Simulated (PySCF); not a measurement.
C7H11BSi (SMILES C=CC#C[SiH2]BC1CC1)

```xyz
20

C     3.6824   -0.3669    1.6945
C     3.7513   -0.2456    0.3724
C     2.6184   -0.1079   -0.4561
C     1.6577    0.0025   -1.1842
Si    0.1457    0.1746   -2.2468
B    -1.3830    0.6922   -1.1298
C    -1.8601   -0.2232    0.0108
C    -2.3521    0.3964    1.3165
C    -3.3300   -0.2497    0.4172
H     2.7371   -0.3628    2.2120
H     4.5665   -0.4742    2.2996
H     4.7067   -0.2494   -0.1397
H     0.5550    1.1016   -3.3216
H     0.0065   -1.1453   -2.9012
H    -1.9642    1.7026   -1.2875
H    -1.3607   -1.1772    0.1584
H    -2.3526    1.4735    1.3902
H    -2.0703   -0.1027    2.2314
H    -3.7464   -1.2066    0.6954
H    -4.0131    0.3785   -0.1345
```

Geometry: GFN2-xTB.

All numbers below come from PBE0/pcSseg-1, SCF density, gas phase, non-relativistic (PySCF 2.14.0).

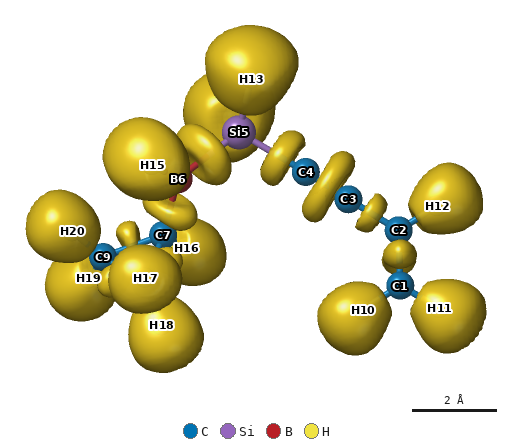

Figure 1. Isosurface of the electron localisation function at 0.8 (yellow), seen across its widest extent. Core shells and regions of very low density are left out.

**What do the ELF domains correspond to?**

The surface consists of one region between bonded B–C atoms (shared pairs), one region between bonded B–Si atoms (shared pairs), six regions between bonded C–C atoms (shared pairs), one region between bonded C–Si atoms (shared pairs) and eleven regions around hydrogen nuclei. Profiles from the grid: C–C (1.21 Å): the ELF peaks at about 0.85 between the atoms (a multiple bond). C–B (1.54 Å): the ELF peaks at about 0.95 between the atoms; localised, covalent bonding.

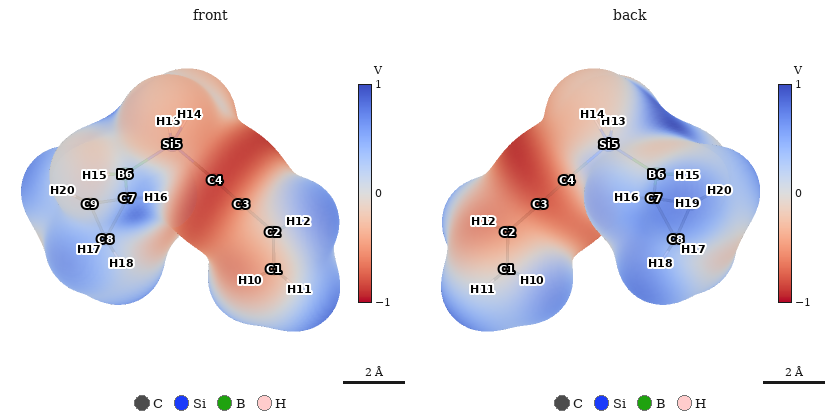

Figure 2. The electrostatic potential painted on the density surface at 0.001 e/bohr³, seen from the front and from behind; red is negative and blue positive.

**Where is the surface potential most negative and most positive?**

The most negative region (about −0.9 V, or −21 kcal/mol for a unit charge) lies over C3 and C4, the most positive (about +0.9 V, or +21 kcal/mol for a unit charge) over Si5 and B6.

**How polar is the molecule by this calculation?**

Its dipole moment is 2.18 D.

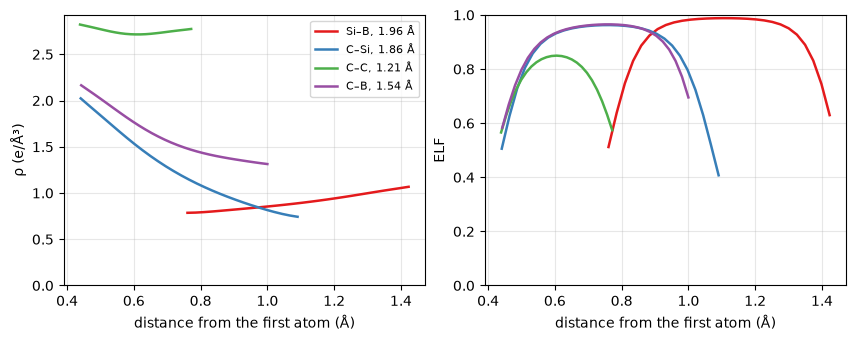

Figure 3. Total electron density and electron localisation function along straight lines between neighbouring atoms. The curves leave out the atomic cores.

**What kind of bonding do the profiles show?**

Si–B (1.96 Å): ρ is about 0.85 e/Å³ halfway; the ELF peaks at about 1 between the atoms; a shared electron pair.
C–Si (1.86 Å): ρ at the midpoint is about 0.9 e/Å³; the ELF peaks at about 0.95 between the atoms: a shared electron pair.
C–C (1.21 Å): the density is about 2.7 e/Å³ at the midpoint; the ELF peaks at about 0.85 between the atoms: a short, multiple covalent bond.
C–B (1.54 Å): ρ is about 1.5 e/Å³ halfway; the ELF peaks at about 0.95 between the atoms (localised, covalent bonding).

Cost: the PBE0/pcSseg-1 NMR shielding run behind this (20 atoms in its input) needed 60 s of wall time on one thread of Arm Neoverse V1, with a peak memory of 1 GiB. The host was shared with other jobs.
